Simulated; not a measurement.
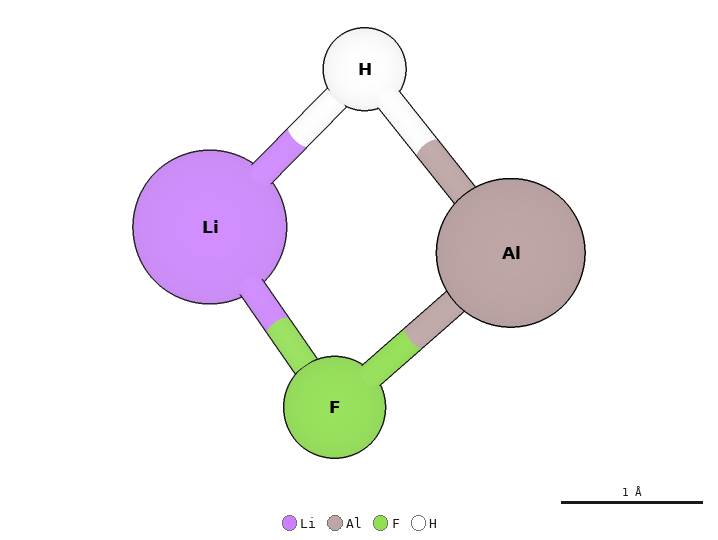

The computed structure is the end point of a PBE0-D4/def2-TZVP optimisation. No frequency run is at hand to confirm it as a minimum.

Describe the molecule.

Formula AlFHLi. This geometry has Cs symmetry. All atoms lie on one plane. Coordination: 1 Li bent; 1 Al bent; 1 F bent.

The PBE0-D4/def2-TZVP run behind this (4 atoms in its input) took 7 s of wall time on 2 threads of Arm Neoverse V1. The host was shared, so the time is rough. The program was a development build.
